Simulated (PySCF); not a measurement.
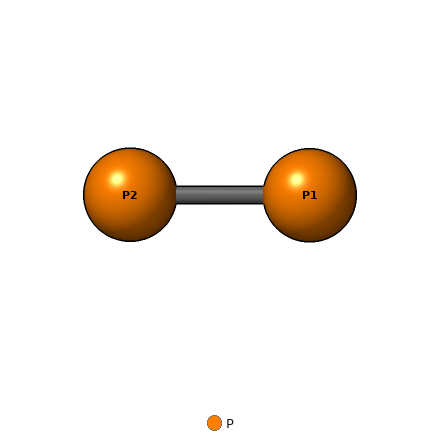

P₂. Vertical core-electron binding energies by ΔSCF (SCAN, pcX-1 on the ionised atom, pcseg-1 elsewhere, spin-free X2C; PySCF, at a PBE0-D3(BJ)/def2-SVP geometry (no frequency check)), gas phase, against the vacuum level. One atom of each kind was ionised; within a panel, areas follow the number of like atoms and 2j + 1 (2p levels are split by first-order spin-orbit coupling, an approximation), Gaussians of 0.8 eV full width. Only the regions named are shown.

### Predict the P 2p photoelectron lines.

```
  level   atoms  binding energy (eV)
P 2p1/2  P1, P2                138.1
P 2p3/2  P1, P2                137.2
```

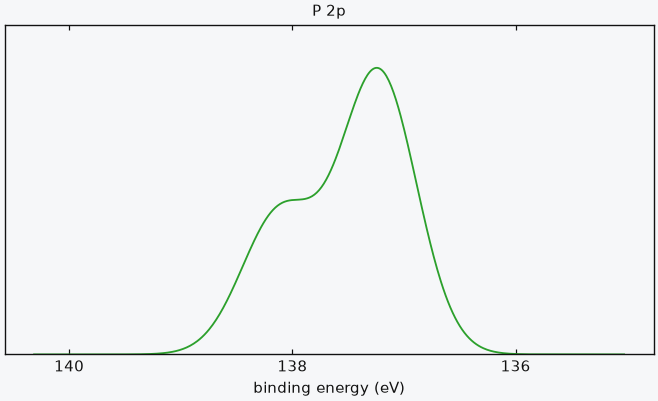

Run time: the PySCF run behind this (2 atoms in its input) took 1.8 s of wall time on one thread of Arm Neoverse N1, with a peak memory of 0.29 GiB. The host was shared, so the time is rough.
